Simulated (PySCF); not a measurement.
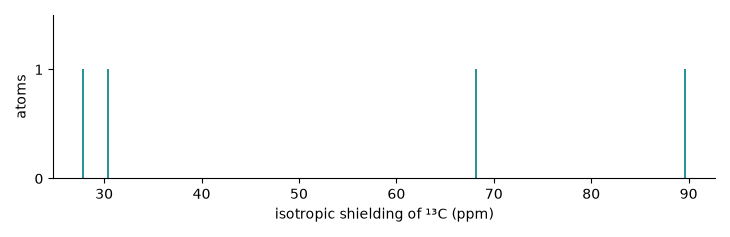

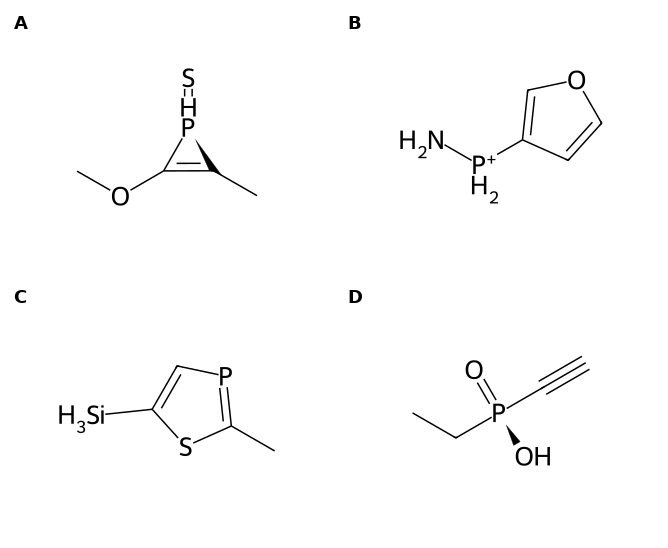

The sticks are computed shieldings of one of the molecules, for one fixed geometry (GFN2-xTB) with near-equal lines merged to their mean. Low shielding means a high chemical shift. Method: GIAO PBE0/pcSseg-1 NMR shielding, non-relativistic, gas phase (PySCF 2.14.0).

**Match the spectrum to a structure.**

B, `N[PH2+]c1ccoc1`. Its 4 C atoms give lines at 27.9, 30.4, 68.2, 89.6 ppm.

The geometry is semi-empirical. Around P, Si such bond lengths and angles can be off by a tenth of an ångström or more and by several degrees, and values that hang on the shape move with them.

Run times: 4 timed runs behind this (PBE0/pcSseg-1 NMR shielding; inputs of 14 atoms) needed 46 to 68 s of wall time each, on one thread (processor not recorded).
